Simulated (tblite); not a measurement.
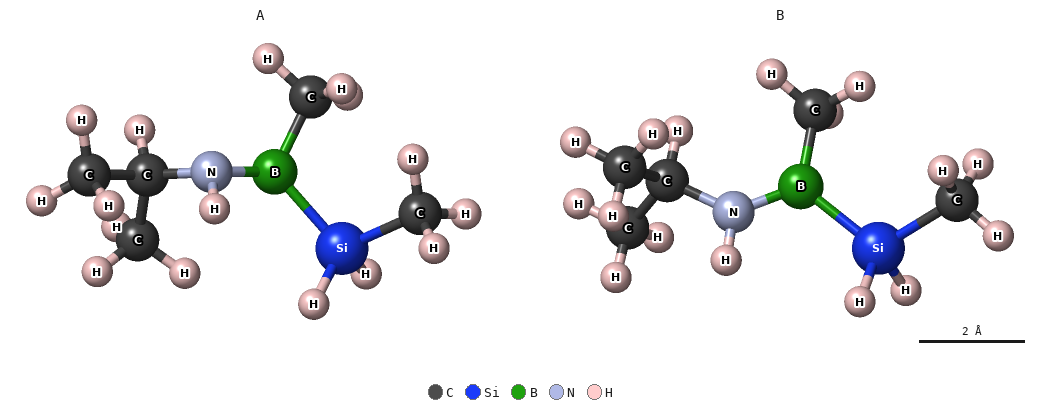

Two geometries of C5H16BNSi, drawn at one scale. One is the start of a relaxation, the other its converged end. Style: ball-and-stick. Shown face on.

These are results of GFN2-xTB geometry optimisation, gas phase (tblite), not measurements. 

> Which geometry has the lower energy?

Structure B is the relaxed one. The energy falls by 192.1 kJ/mol in 148 geometry steps. The atom that moves furthest after the best rigid fit is an H atom (1.58 Å). By element the largest moves are H 1.58 Å, N 0.93 Å, C 0.69 Å, Si 0.61 Å, B 0.40 Å. Some distances before and after: B–N 1.505 → 1.385 Å, C–Si 1.864 → 1.907 Å, H–N 1.047 → 1.012 Å, C–C 1.496 → 1.529 Å. Bond angles that change, for instance: B–N–C 113.3° → 130.8°, H–Si–H 112.2° → 102.9°, B–C–H 106.6° → 115.0°. Among other motions, groups turn about C–Si by about 50°, C–C by about 50°, C–C by about 25°.

A run of the GFN2-xTB geometry optimisation behind this (24 atoms in its input) needed 2.2 s of wall time on one thread of Arm Neoverse N1, with a peak memory of 0.18 GiB. The host was shared with other jobs, which can slow a run.
